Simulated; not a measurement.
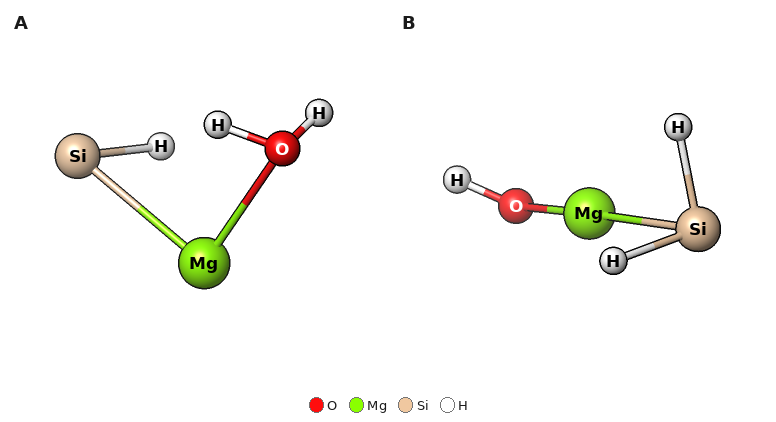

2 stationary structures of one formula. The species has charge −1 and is a spin singlet. Geometries: PBE0-D4/def2-TZVPD. Electronic energies: RHF-CCSD(T) (frozen core)/def2-TZVPPD, without zero-point energy. No frequency run is at hand to confirm each as a minimum.

Rank them by energy, lowest first.

Answer. B is lowest; A lies 56.2 kcal/mol above it (C1).

Timing: of two timed runs behind this (CCSD(T)/def2-TZVPPD), the shorter needed 33 s of wall time and the longer 57 s, on 2 threads of Intel Xeon Platinum 8259CL. Shared hosts; development build.
